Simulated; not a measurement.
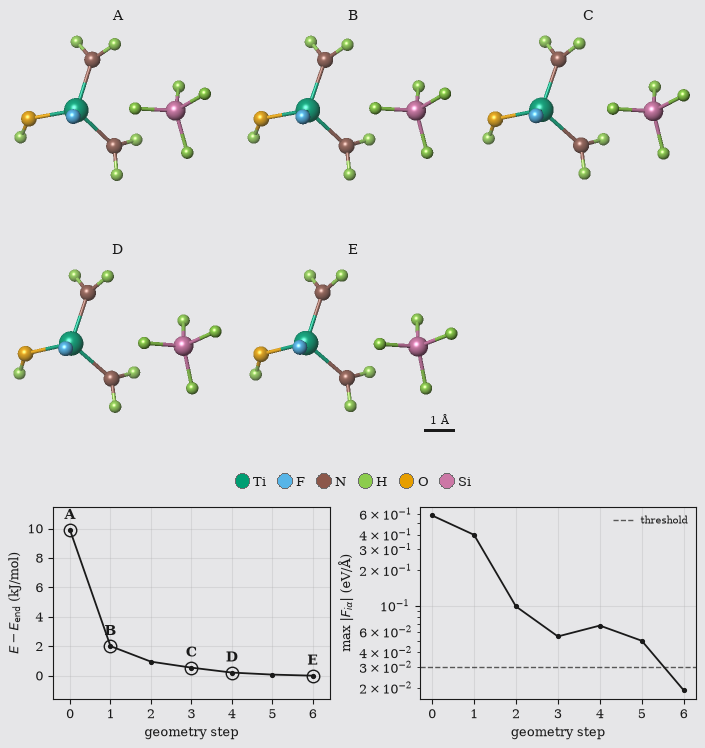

Frames of a relaxation of TiSiN₂H₉OF, marked on the history of the run. A ball-and-stick model, seen at a tilt.

The run was meant to prepare an end point of a later path (reaction) calculation, from a guessed geometry; whether the relaxed structure still is that end point isn't judged here.

These are results of an electronic-structure code, RKS PBE/def2-SVP, not measurements. (no spin polarisation; force threshold 0.03 eV/Å; at most 50 steps)

Question: What happens along the run?

Answer: Over 6 geometry steps the energy falls by 9.90 kJ/mol. The largest force component goes from 0.58 to 0.019 eV/Å. The atom that moves furthest after the best rigid fit is an H atom (0.44 Å). By element the largest moves are H 0.44 Å, F 0.32 Å, Si 0.27 Å, O 0.23 Å, Ti 0.19 Å, N 0.17 Å. Near-neighbour distances that change, for instance: H–Ti 2.832 → 3.421 Å, F–Ti 1.812 → 1.780 Å, H–Si 1.476 → 1.500 Å, O–Ti 1.795 → 1.802 Å. From step 0 to 1: F and Si and H atoms move most (0.19 Å), energy −7.89 kJ/mol. From step 1 to 3: an H atom moves most (0.14 Å), energy −1.46 kJ/mol. From step 3 to 4: an H atom moves most (0.10 Å), energy −0.33 kJ/mol. From step 4 to 6: H atoms move most (0.09 Å), energy −0.21 kJ/mol.

```
step  E − E(0), kJ/mol  largest force component, eV/Å
   0              0.00                         0.5830
   1             -7.89                         0.3993
   2             -8.94                         0.0983
   3             -9.35                         0.0547
   4             -9.69                         0.0677
   5             -9.82                         0.0503
   6             -9.90                         0.0191
```

The PBE/def2-SVP relaxation behind this (15 atoms in its input) took 21 s of wall time on 4 threads of Arm Neoverse V1, with a peak memory of 0.24 GiB. Launch command: `dft run input.yaml --threads 4 --pin off --max-ram 5120MiB --backend cpu --events-out ev --progress --plain --runs-dir out`. The host was shared with other jobs. The program was a development build.
